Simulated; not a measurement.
```cif
data_structure
_symmetry_space_group_name_H-M 'P 1'
_symmetry_Int_Tables_number 1
_cell_length_a 3.0899
_cell_length_b 3.0899
_cell_length_c 22.4215
_cell_angle_alpha 90.000
_cell_angle_beta 90.000
_cell_angle_gamma 120.000
_cell_volume 185.39
loop_
_atom_site_label
_atom_site_type_symbol
_atom_site_fract_x
_atom_site_fract_y
_atom_site_fract_z
_atom_site_occupancy
Sn1 Sn 0.00000 0.00000 0.25558 1
O1 O 0.33333 0.66667 0.31045 1
O2 O 0.33333 0.66667 0.20070 1
Sn2 Sn 0.33333 0.66667 0.50135 1
O3 O 0.66667 0.33333 0.55623 1
O4 O 0.66667 0.33333 0.44648 1
```

A point of a scan over the structure, not its minimum; PAW files of the earlier set (soft_1).

These are results of an electronic-structure code, DFT PBE+D3(BJ), scalar-relativistic, plane waves, PAW, not measurements.

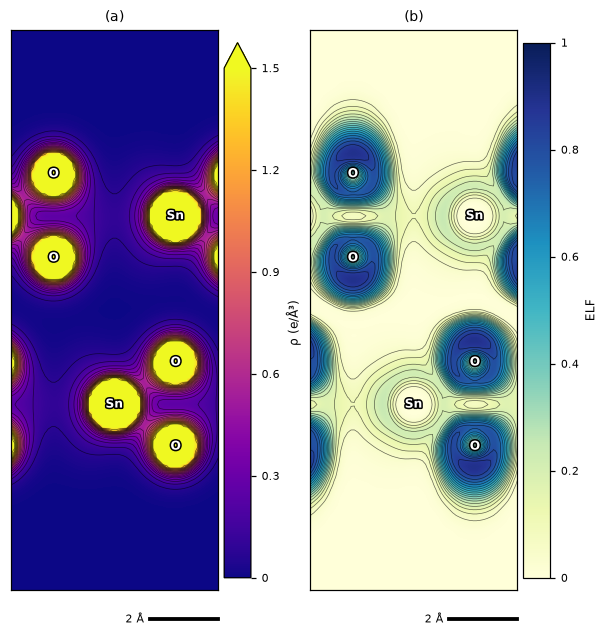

SnO2 (slab). (a) valence charge density (pseudo); (b) ELF on the (110) plane of the calculation cell, a cut from vacuum to vacuum.

In a PAW calculation such maps are meaningful between the atoms, not at the nuclei.

Q: Interpret the plot.

A:
- The plane passes through Sn and O nuclei.
- Sn–O (2.17 Å): the density is about 0.54 e/Å³ at the midpoint; the ELF peaks at about 0.80 in the valence shell of O, 0.6 Å from its nucleus, and is about 0.30 at the midpoint; no shared electron pair shows on this line.
- The density dies away to nearly zero in the vacuum.
- The ELF also peaks beside O, away from the bonds: lone-pair regions.

Q: Metal or insulator at this level of theory?

A: It is gapped, with a Kohn–Sham gap of 0.57 eV on the k-point mesh (the band edges may lie off the mesh, which would make the gap smaller).

Cost: the PBE+D3(BJ) single point behind this (6 atoms in its input) took 9.9 s (wall time) on one thread of Arm Neoverse V1, with a peak memory of 0.37 GiB. Launch command: `dft run input.yaml --threads 1 --pin off --max-ram 3072MiB --backend cpu --events-out ev --progress --plain --runs-dir out`. The host was shared, so the time is rough. The program was a development build.
